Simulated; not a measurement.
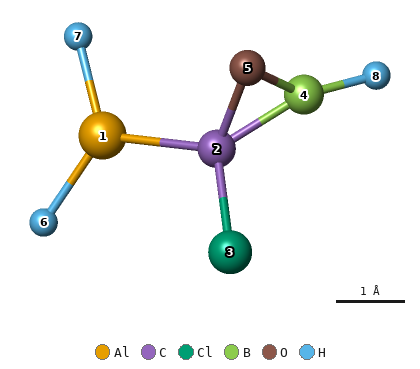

Fig. 1: The input geometry (ball-and-stick view, seen at a tilt; atoms are numbered from 1 in the order of the input). Sticks mark near contacts.

## Molecular dynamics of CH3AlBClO

CH3AlBClO, SMILES [AlH2][C]1(Cl)BO1, set up with RKS r2SCAN, rpa/6-31G*.

The geometry comes from this level: PBE0-D4/def2-TZVP.

**Input file**
```yaml
crystal:
  periodic: [false, false, false]
  atoms:
    - {symbol: Al, position_ang: [-0.250247, 1.525539, -0.234202]}
    - {symbol: C, position_ang: [0.284988, -0.266120, 0.342089]}
    - {symbol: Cl, position_ang: [1.108481, -0.357741, 1.917941]}
    - {symbol: B, position_ang: [-0.176394, -1.613472, -0.189556]}
    - {symbol: O, position_ang: [0.954279, -1.137531, -0.692451]}
    - {symbol: H, position_ang: [-0.336292, 2.688230, 0.830349]}
    - {symbol: H, position_ang: [-0.643301, 1.685573, -1.758800]}
    - {symbol: H, position_ang: [-0.849415, -2.581478, -0.271370]}
basis:
  gaussian: {orbitals: "6-31G*"}
hamiltonian: {xc: {name: r2SCAN}}
correlation: {method: rpa}
md: {timestep: 2 fs, n_steps: 20, ensemble: nve, temperature: 700, initial_velocities: maxwell_boltzmann, seed: 965}
```

Command:
```bash
dft run in.yaml --threads 2 --pin off --events-out ev --progress --plain --max-ram 4352MiB
```

**What the program printed**
```
Error: forces are implemented only for Hartree–Fock and Kohn–Sham states of molecules, for MP2, coupled cluster and FCI on these and for active spaces without a correction or with SC-NEVPT2: ask for no forces
```

**What the run reported**

| quantity | value |
| --- | --- |
| outcome | refused by the program |
| hardware | 2 threads of Arm Neoverse V1, 23 GiB of memory available, shared host |

**Diagnosis**

The program refused the input: “forces are implemented only for Hartree–Fock and Kohn–Sham states of molecules, for MP2, coupled cluster and FCI on these and for active spaces without a correction or with SC-NEVPT2: ask for no forces”

Time and hardware: the run behind this (8 atoms in its input) lasted 0.05 s of wall time on 2 threads of Arm Neoverse V1. The machine was shared with other jobs. The program was a development build.
